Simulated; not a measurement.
# Band-structure calculation of LaHg2

The run: band-structure calculation of LaHg2 (P6/mmm, 3 atoms in the cell). Method and program: DFT, PBEsol, all-electron LAPW, scalar-relativistic, no spin polarisation.

It belongs to a series of runs on one base structure; here: volume scaled by 0.6, LAPW.

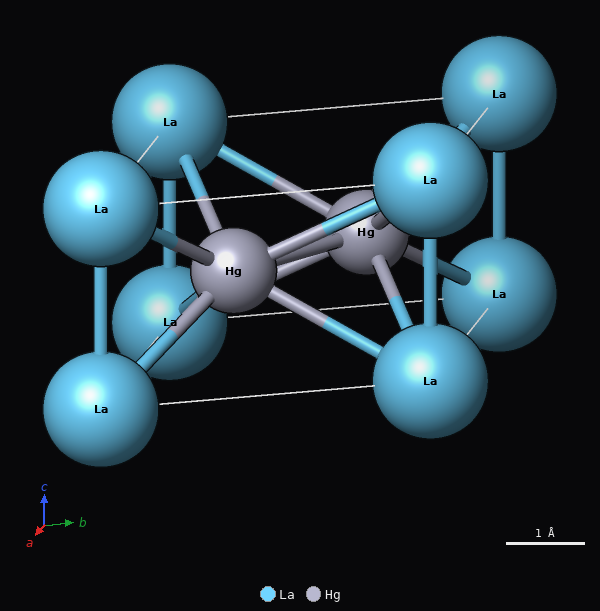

Fig. 1: The structure (ball-and-stick view of the cell of the calculation, seen slightly off an axis). An atom can appear more than once, as a periodic image. Near neighbours in the periodic cell (some may lie outside the picture): La has 12 Hg at 2.91 Å and 2 La at 2.67 Å; Hg has 5 Hg at 2.59 to 2.67 Å and 6 La at 2.91 Å.

## Results in brief

```json
{"quantity": "outcome", "value": "converged"}
{"quantity": "space group (tolerance 0.01 Å)", "value": "P6/mmm (191)"}
{"quantity": "electrons in bands (core shells apart)", "value": "117"}
{"quantity": "free energy", "value": "−1298384.5652 eV"}
{"quantity": "Fermi energy", "value": "32.390 eV"}
{"quantity": "pressure", "value": "101.82 GPa"}
{"quantity": "electronic character", "value": "metal"}
{"quantity": "largest force (length of the vector)", "value": "under 0.001 eV/Å"}
{"quantity": "hardware", "value": "1 thread of Arm Neoverse V1, 24 GiB of memory available, shared host"}
{"quantity": "wall time", "value": "2 min"}
{"quantity": "peak memory", "value": "0.77 GiB"}
```

## Notes

Spin–orbit coupling is left out, which matters for Hg. The cell is under a pressure of 102 GPa at this level, so it is not at its equilibrium volume.

## Input
```yaml
crystal:
  lattice:
    - [4.4806976168, 0.0, 0.0]
    - [-2.2403488084, 3.8803979628, 0.0]
    - [0.0, 0.0, 2.6740800655]
  atoms:
    - { symbol: La, position: [0.0, 0.0, 0.0] }
    - { symbol: Hg, position: [0.3333333333, 0.6666666667, 0.5] }
    - { symbol: Hg, position: [0.6666666667, 0.3333333333, 0.5] }
kpoints:
  mp_grid: { grid: [9, 9, 10] }
  band_path:
    path:
      - [0.0, 0.0, 0.0]
      - [0.5, 0.0, 0.0]
      - [0.3333333333, 0.3333333333, 0.0]
      - [0.0, 0.0, 0.0]
      - [0.0, 0.0, 0.5]
      - [0.5, 0.0, 0.5]
      - [0.3333333333, 0.3333333333, 0.5]
      - [0.0, 0.0, 0.5]
      - [0.5, 0.0, 0.5]
    npoints: 6
scf:
  occupations: { method: fermi_dirac, width: 0.05 }
hamiltonian:
  xc: pbesol
  pseudopotentials: { kind: all_electron, lapw: { basis_error: 0.001 } }
output:
  forces: true
  stress: true
  eigenvalues: true
  populations: true
```

Launched with:
```bash
dft run input.yaml --threads 1 --pin off --max-ram 3072MiB --backend cpu --events-out ev --progress --plain --runs-dir out
```

## What the program printed
```
La: projections on atomic orbitals take those of the free atom 1s2 2s2 2p6 3s2 3p6 3d10 4s2 4p6 4d10 4f0 5s2 5p6 5d1 6s2, of charge +0.00 (hamiltonian.pseudopotentials.projection_atoms)
Hg: projections on atomic orbitals take those of the free atom 1s2 2s2 2p6 3s2 3p6 3d10 4s2 4p6 4d10 4f14 5s2 5p6 5d10 6s2, of charge +0.00 (hamiltonian.pseudopotentials.projection_atoms)
LAPW: plane waves up to 9.164 Å⁻¹, error target 1.0e-3 eV per atom; small_component_spin mean_spin; La in spheres of 1.293 Å, 29 of its electrons in bands, Dirac shells []; Hg in spheres of 1.293 Å, 44 of its electrons in bands, Dirac shells [] (how accurate: hamiltonian.pseudopotentials.lapw.basis_error, Limitations)
Engine: dft, aarch64-unknown-linux-gnu
Pseudopotentials: kind: all_electron
Pseudopotential: La, LAPW, valence charge 29, lapw/all_electron/scalar/gaussian/La, Koelling and Harmon's equation, gaussian nucleus
Pseudopotential: Hg, LAPW, valence charge 44, lapw/all_electron/scalar/gaussian/Hg, Koelling and Harmon's equation, gaussian nucleus
Functional definition: PBEsol
  exchange = pbesol_x
  correlation = pbesol_c
Crystal: 3 atoms, lattice volume = 46.494 Å³
Basis set: ecut = 319.9677791719503 eV, 619 PW (Γ), exchange–correlation at level 2
Bands: 71, of which v1, the nominal top of the filled ones, is band 59 counted from 1 (58 counted from 0)
Symmetry: 24 space group operations
Space group: P6/mmm (ITA 191), of the structure as read, at distance tolerance 3.6e-5 Å
k-points: 72 of 810
Non-local potential: La, projectors of the file, none
Non-local potential: Hg, projectors of the file, none
Initial density: superposition of atomic densities (chi_scale 0.1, normalization cell, long waves kept (reshape's long-wave potential 0.00 eV rms))
Initial wavefunctions: plane waves of lowest kinetic energy (no species holds an atomic orbital)
Functional: x = pbesol(κ = 0.804, μ = 0.12345679012345678), c = pbesol(β = 0.046)
iter 1 solved again at ethr=1.37e-2 eV; its pass at ethr=1.00e-1 eV (dr2=1.61e1 eV) is discarded
SCF iter   1: F=—  HF=-1298389.308071 eV  |F-HF|=—  |Δ(HF+E_count)|=         —  Δρ=1.07e-1  dr2=1.61e1  ethr=1.37e-2  ⟨swp⟩=2.0  Hψ=31363  notcnv=0
preconditioner: auto → Kerker (q_TF=auto, 3.182 Å⁻¹)  [metal: Δε(μ)=0.056 eV  Ē_g=11.200 eV  σ=0.050 eV  W_gap=0.27  n_scr=26 (ndim 8)  ℏωp=31.3 eV  f_vac=0.000  D(μ)=2.88/eV (n_scr^D=32)]
iter 2 solved again at ethr=4.60e-4 eV; its pass at ethr=1.37e-2 eV (dr2=5.38e-1 eV) is discarded
SCF iter   2: F=—  HF=-1298385.412254 eV  |F-HF|=—  |Δ(HF+E_count)|=    3.90e0  Δρ=2.23e-2  dr2=5.37e-1  ethr=4.60e-4  ⟨swp⟩=2.0  Hψ=25001  notcnv=0
SCF iter   3: F=—  HF=-1298384.916015 eV  |F-HF|=—  |Δ(HF+E_count)|=   4.96e-1  Δρ=3.16e-2  dr2=1.46e0  ethr=4.59e-4  ⟨swp⟩=2.1  Hψ=15123  notcnv=0
SCF iter   4: F=—  HF=-1298384.703919 eV  |F-HF|=—  |Δ(HF+E_count)|=         —  Δρ=1.31e-2  dr2=2.40e-1  ethr=4.59e-4  ⟨swp⟩=2.8  Hψ=15090  notcnv=0
the basis was enlarged: its passes take 270.8 KiB over the memory plan, 1 of 1 planned eigensolver slots
SCF iter   5: F=—  HF=-1298384.577830 eV  |F-HF|=—  |Δ(HF+E_count)|=   1.26e-1  Δρ=6.58e-3  dr2=3.94e-2  ethr=2.05e-4  ⟨swp⟩=2.3  Hψ=15713  notcnv=0
SCF iter   6: F=—  HF=-1298384.566367 eV  |F-HF|=—  |Δ(HF+E_count)|=   1.15e-2  Δρ=2.52e-3  dr2=2.39e-3  ethr=3.37e-5  ⟨swp⟩=2.2  Hψ=15275  notcnv=0
SCF iter   7: F=—  HF=-1298384.565287 eV  |F-HF|=—  |Δ(HF+E_count)|=   1.08e-3  Δρ=1.13e-3  dr2=6.13e-4  ethr=2.04e-6  ⟨swp⟩=2.0  Hψ=14911  notcnv=0
SCF iter   8: F=—  HF=-1298384.565308 eV  |F-HF|=—  |Δ(HF+E_count)|=   2.10e-5  Δρ=4.25e-4  dr2=1.91e-4  ethr=5.24e-7  ⟨swp⟩=2.7  Hψ=14964  notcnv=0
SCF iter   9: F=—  HF=-1298384.565182 eV  |F-HF|=—  |Δ(HF+E_count)|=   1.26e-4  Δρ=1.36e-4  dr2=1.72e-5  ethr=1.63e-7  ⟨swp⟩=2.0  Hψ=14911  notcnv=0
SCF iter  10: F=—  HF=-1298384.565175 eV  |F-HF|=—  |Δ(HF+E_count)|=   7.44e-6  Δρ=4.80e-5  dr2=1.08e-6  ethr=1.47e-8  ⟨swp⟩=2.2  Hψ=14929  notcnv=0
SCF iter  11: F=—  HF=-1298384.565174 eV  |F-HF|=—  |Δ(HF+E_count)|=   2.63e-7  Δρ=1.84e-5  dr2=2.06e-7  ethr=9.22e-10  ⟨swp⟩=2.0  Hψ=14911  notcnv=0
SCF iter  12: F=-1298384.565174 eV  HF=-1298384.565174 eV  |F-HF|=1.42e-8  |Δ(HF+E_count)|=   7.36e-8  Δρ=4.16e-6  dr2=1.20e-8  ethr=1.76e-10  ⟨swp⟩=2.3  Hψ=14931  notcnv=0
SCF 1 converged in 12 iterations: F = -1298384.565174 eV  dr2 = 1.20e-8
```

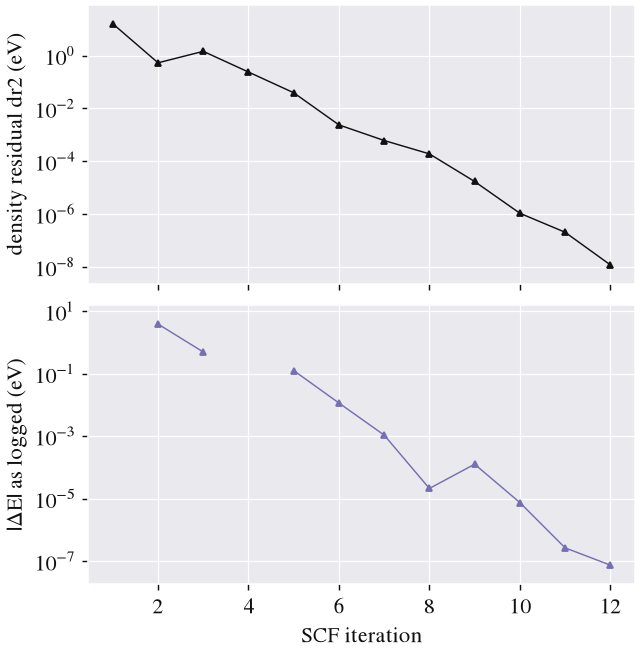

Fig. 2: Convergence of the self-consistent field: density residual dr2 and size of the energy change against the SCF iteration. The residual comes down, with one marked jump up, by a factor of about 2.5, at step 3.

```
NSCF: frozen V_eff on 49 k-points
SCF converged after 12 iterations
Free energy (F): -1298384.565174 eV
Harris-Foulkes:  -1298384.565174 eV  (|F-HF|=1.42e-8)
Internal energy: -1298384.559952 eV  (E = F + TS)
E sigma→0 (E₀):  -1298384.562563 eV
Entropy (-TS):   -0.005222 eV (-1.741 meV/atom)
Fermi energy:    32.390025 eV
--- Per-component energies (eV) ---
  E_band       = -10067.222272
  E_kinetic    = 1467815.066348
  E_xc         = -25459.436758
  E_electrostatic = -2740740.189542  (all electrons and nuclei)
  E_smearing   = -0.005222  (= −TS)
  E_closure    = 0.000000  (closes the sum)
  E_atoms      = -1298381.811713  (free atoms, spherical and without spin; not in F)
  Σ components = -1298384.565174   (vs F -1298384.565174, Δ=0.00e0)
  Basis errors (estimates in eV, not in F): energy 2.7e-4 per atom: plane waves 2.4e-4 (1.2e-4 summed), levels above the bands 6.5e-59, relativity 1.4e-8, radial functions 3.4e-5, core shells 2.3e-7; eigenvalues (radial functions only) 7.2e-7; not estimated: angular momenta, meshes, grids; target (lapw.basis_error) 1.0e-3; muffin-tin radii La 1.293 Å, Hg 1.293 Å
--- Forces (eV/Å), atoms counted from 1 ---
  atom   1  La     0.00000000     0.00000000     0.00000000
  atom   2  Hg     0.00000000    -0.00000000     0.00000000
  atom   3  Hg    -0.00000000     0.00000000     0.00000000
  max |Σ_I F_I| component: 7.40e-17 eV/Å
--- Stress (GPa, compression-positive) ---
      101.822726       0.000000       0.000000
        0.000000     101.822726       0.000000
        0.000000       0.000000     101.801720
  P = ⅓ Tr σ = 101.8157 GPa (1018.157 kbar)
--- Band table (eV; the first three rows and the last of 72) ---
  k-point 0: bands = ["-314.6995", "-314.6995", "-314.6995", "-314.6995", "-314.6878", "-314.6878", "-314.6878", "-314.6878", "-314.6874", "-314.6874", "-225.1595", "-158.9037", "-158.8692", "-158.8692", "-84.7438", "-84.7228", "-63.1337", "-63.1019", "-63.1019", "-63.0754", "-63.0754", "-62.6323", "-62.6318", "-62.6308", "-62.6307", "-62.6196", "-62.6196", "-62.6194", "-62.6194", "-62.6159", "-62.6159", "-62.6154", "-62.6154", "-62.6144", "-62.6140", "-33.2823", "-33.2823", "-33.0833", "-33.0833", "-33.0170", "-32.9807", "-0.8843", "14.7073", "14.7073", "19.6726", "20.3689", "21.1540", "21.6391", "22.3142", "22.3142", "23.5790", "23.5790", "24.1763", "24.1763", "24.6295", "24.6295", "28.7302", "28.7302", "31.2354", "31.9878", "34.2859", "34.2859", "35.2391", "35.9182", "35.9182", "36.3125", "36.8687", "40.5590", "40.5590", "41.4883", "41.4883"]
  k-point 1: bands = ["-314.6995", "-314.6995", "-314.6995", "-314.6995", "-314.6878", "-314.6878", "-314.6878", "-314.6878", "-314.6874", "-314.6874", "-225.1595", "-158.9037", "-158.8692", "-158.8692", "-84.7430", "-84.7220", "-63.1316", "-63.1023", "-63.1023", "-63.0754", "-63.0754", "-62.6323", "-62.6318", "-62.6308", "-62.6307", "-62.6196", "-62.6196", "-62.6194", "-62.6194", "-62.6158", "-62.6158", "-62.6153", "-62.6153", "-62.6145", "-62.6141", "-33.2805", "-33.2805", "-33.0817", "-33.0817", "-33.0365", "-32.9995", "-0.7494", "14.8307", "14.8307", "18.4482", "20.7478", "21.4885", "21.9792", "22.3022", "22.3022", "23.2797", "23.2797", "23.9910", "23.9910", "24.6027", "24.6027", "29.1980", "29.1980", "31.3333", "33.0436", "34.2202", "34.2202", "35.2693", "35.8946", "35.8946", "36.3521", "36.8501", "39.0024", "39.0024", "42.5417", "42.8401"]
  k-point 2: bands = ["-314.6995", "-314.6995", "-314.6995", "-314.6995", "-314.6878", "-314.6878", "-314.6878", "-314.6878", "-314.6874", "-314.6874", "-225.1595", "-158.9039", "-158.8692", "-158.8692", "-84.7409", "-84.7199", "-63.1261", "-63.1034", "-63.1034", "-63.0753", "-63.0753", "-62.6323", "-62.6318", "-62.6308", "-62.6307", "-62.6196", "-62.6196", "-62.6194", "-62.6194", "-62.6157", "-62.6157", "-62.6152", "-62.6152", "-62.6147", "-62.6143", "-33.2757", "-33.2757", "-33.0874", "-33.0776", "-33.0776", "-33.0485", "-0.3698", "15.1759", "15.1759", "16.2120", "21.8247", "21.8720", "22.1290", "22.1290", "22.8069", "22.8069", "22.9350", "23.5405", "23.5405", "24.4813", "24.4813", "30.2936", "30.2936", "31.6385", "33.9078", "33.9078", "34.5721", "35.3490", "35.8664", "35.8664", "36.4855", "36.8053", "37.4396", "37.4396", "41.1105", "43.5971"]
  k-point 71: bands = ["-314.6995", "-314.6995", "-314.6995", "-314.6995", "-314.6878", "-314.6878", "-314.6878", "-314.6878", "-314.6874", "-314.6874", "-225.1595", "-158.9043", "-158.8691", "-158.8691", "-84.7249", "-84.7249", "-63.1119", "-63.1065", "-63.1065", "-63.0751", "-63.0751", "-62.6315", "-62.6315", "-62.6313", "-62.6313", "-62.6198", "-62.6196", "-62.6196", "-62.6193", "-62.6155", "-62.6152", "-62.6152", "-62.6152", "-62.6152", "-62.6149", "-33.2834", "-33.1974", "-33.1974", "-33.1654", "-33.1654", "-33.0463", "0.8993", "12.0598", "16.0192", "16.0192", "21.1371", "21.7258", "21.9054", "21.9054", "22.9904", "22.9904", "23.4657", "24.0784", "24.0784", "25.2289", "28.3658", "28.3658", "30.7397", "30.7397", "32.7994", "34.5469", "34.5469", "35.2830", "35.6744", "36.3199", "36.3199", "36.8968", "38.0482", "38.0482", "39.1957", "39.1957"]
--- Löwdin populations: 3 sites ---
  site symbol       q [e]
     0     La     58.7401
     1     Hg     78.8275
     2     Hg     78.8275
  spilling = 0.002788 (of n_electrons = 217.000000)
```

## File populations.tsv
```
# site	symbol	l	j	q
# orbitals = lowdin
# n_electrons = 217.000000
# spilling = 0.002788
# projection_atom_La: 1s2 2s2 2p6 3s2 3p6 3d10 4s2 4p6 4d10 4f0 5s2 5p6 5d1 6s2
# projection_atom_Hg: 1s2 2s2 2p6 3s2 3p6 3d10 4s2 4p6 4d10 4f14 5s2 5p6 5d10 6s2
0	La	0_1S	-	1.999998
0	La	0_2S	-	1.999915
0	La	0_3S	-	1.998829
0	La	0_4S	-	1.987658
0	La	0_5S	-	1.851320
0	La	0_6S	-	0.804986
0	La	1_2P	-	6.000000
0	La	1_3P	-	5.999968
0	La	1_4P	-	5.998117
0	La	1_5P	-	5.781536
0	La	2_3D	-	9.999998
0	La	2_4D	-	9.999384
0	La	2_5D	-	3.845096
0	La	3_4F	-	0.473258
1	Hg	0_1S	-	1.999999
1	Hg	0_2S	-	1.999971
1	Hg	0_3S	-	1.999644
1	Hg	0_4S	-	1.996604
1	Hg	0_5S	-	1.960242
1	Hg	0_6S	-	1.116851
1	Hg	1_2P	-	6.000000
1	Hg	1_3P	-	5.999998
1	Hg	1_4P	-	5.999901
1	Hg	1_5P	-	5.992634
1	Hg	2_3D	-	10.000000
1	Hg	2_4D	-	9.999980
1	Hg	2_5D	-	9.761677
1	Hg	3_4F	-	13.999982
2	Hg	0_1S	-	1.999999
2	Hg	0_2S	-	1.999971
2	Hg	0_3S	-	1.999644
2	Hg	0_4S	-	1.996604
2	Hg	0_5S	-	1.960242
2	Hg	0_6S	-	1.116851
2	Hg	1_2P	-	6.000000
2	Hg	1_3P	-	5.999998
2	Hg	1_4P	-	5.999901
2	Hg	1_5P	-	5.992634
2	Hg	2_3D	-	10.000000
2	Hg	2_4D	-	9.999980
2	Hg	2_5D	-	9.761677
2	Hg	3_4F	-	13.999982
```

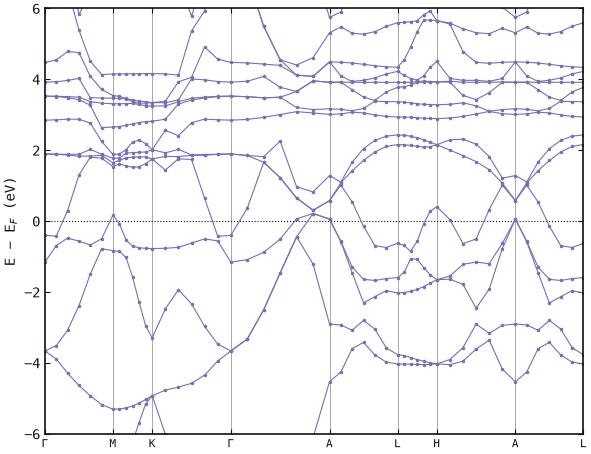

Fig. 3: Band structure along Γ–M–K–Γ–A–L–H–A–L, with energies from the Fermi level. Bands cross the Fermi level: a metal at this level of theory.
